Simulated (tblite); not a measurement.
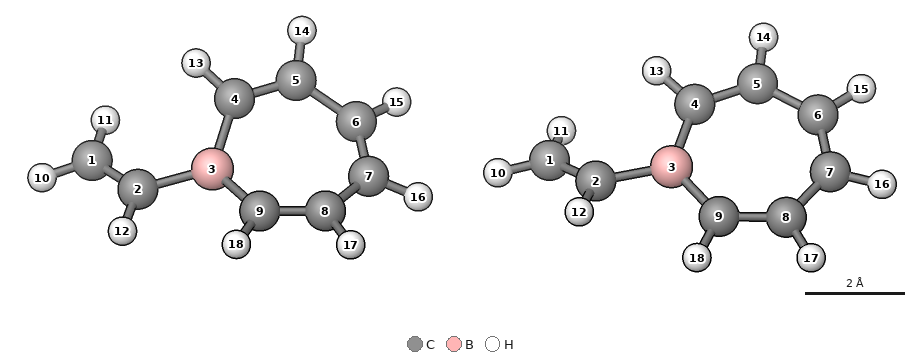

Two geometries of C₈H₉B, drawn at one scale. One is the start of a relaxation, the other its converged end. Style: ball-and-stick. Shown at a tilt.

Method: GFN2-xTB geometry optimisation, gas phase in tblite. 

**Which one is relaxed?**

The right one is the relaxed one. After 62 geometry steps the energy has fallen by 0.299 eV. The largest move after the best rigid fit is that of H12, 0.56 Å. By element the largest moves are H 0.56 Å, C 0.25 Å, B 0.06 Å. Among the contacts that change: C5–C6 1.476 → 1.415 Å, C7–C8 1.473 → 1.415 Å, B3–C4 1.578 → 1.529 Å, B3–C9 1.564 → 1.530 Å. Bond angles that change, for instance: H10–C1–H11 118.8° → 115.2°, C8–C9–H18 117.5° → 114.0°, B3–C9–C8 126.1° → 129.3°. The run took 0.42 s on 1 thread of Arm Neoverse V1 (shared host).
